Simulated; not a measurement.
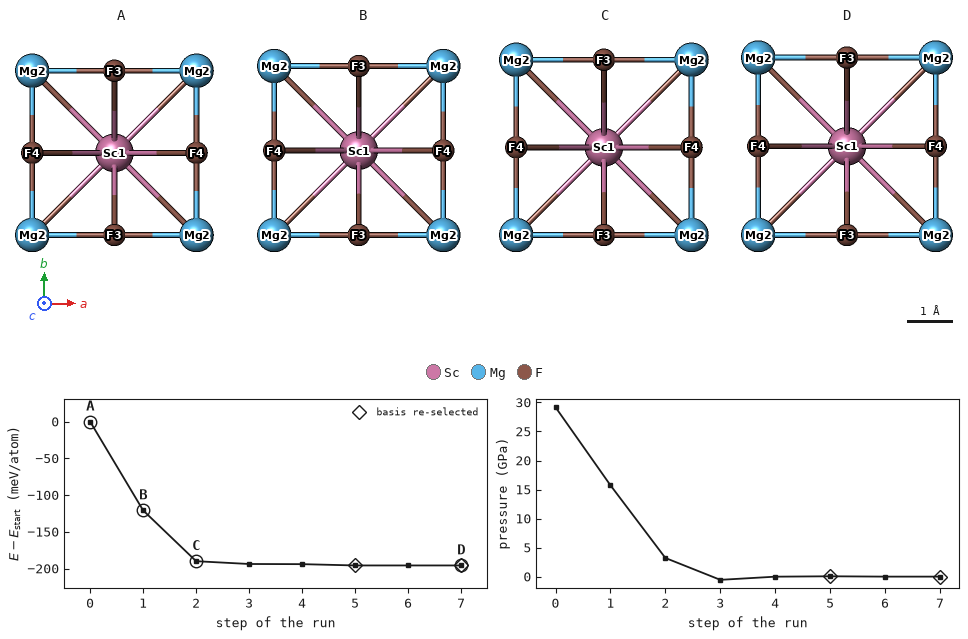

Frames of a relaxation of a crystal of MgScF$_{3}$ (a generated structure, set up in Pm-3m), marked on the history of the run. A ball-and-stick model of the cell of the calculation, seen along the c axis.

Level of theory: DFT, PAW plane waves, r2SCAN. (plane-wave cutoff 500 eV; k-point mesh 5 × 5 × 5; occupations fermi dirac; smearing width 0.1 eV; no spin polarisation; cell and atoms relaxed; at most 40 steps)

> What happens along the run?

After 5 accepted moves (7 points after the start) the energy has fallen by 196 meV per atom. All forces vanish by symmetry, so only the cell relaxes. Pressure: 29.17 GPa at the start and 0.00 GPa at the end. At 2 points the geometry stayed and the basis and grid were re-selected for the new cell (energy shift of 1.8 meV per atom at most each time). No atom moves by more than 0.005 Å relative to the cell. The volume changes by +26.0 %, with a = b = c 3.684 → 3.979 Å (+8.0 %). Some distances before and after: F–Sc 2.605 → 2.813 Å, F–Mg 1.842 → 1.989 Å. The space group stays Pm-3m (No. 221). Energy changes below include the shifts from bases selected anew. From step 0 to 1: volume +8.9 %, energy −121 meV per atom. From step 1 to 2: volume +11.5 %, energy −69.2 meV per atom. From step 2 to 7: volume +3.8 %, energy −5.8 meV per atom.

| step | E − E(0), meV/atom | pressure, GPa | volume, Å³/atom | note |
| --- | --- | --- | --- | --- |
| 0 | 0.00 | 29.17 | 9.997 |  |
| 1 | -120.84 | 15.74 | 10.882 |  |
| 2 | -190.00 | 3.22 | 12.138 |  |
| 3 | -193.81 | -0.55 | 12.671 |  |
| 4 | -194.02 | 0.00 | 12.587 |  |
| 5 | -195.79 | 0.06 | 12.587 | same geometry, new basis |
| 6 | -195.79 | 0.00 | 12.597 |  |
| 7 | -195.80 | 0.00 | 12.597 | same geometry, new basis |

Timing: the run behind this (5 atoms in its input) took 27 s of wall time on one thread of Intel Xeon Platinum 8375C (Ice Lake). Launch command: `dft run input.yaml --threads 1 --pin off --max-ram 2560MiB --backend cpu --events-out ev --progress --plain --runs-dir out`. The host was shared, and the program was a development build.
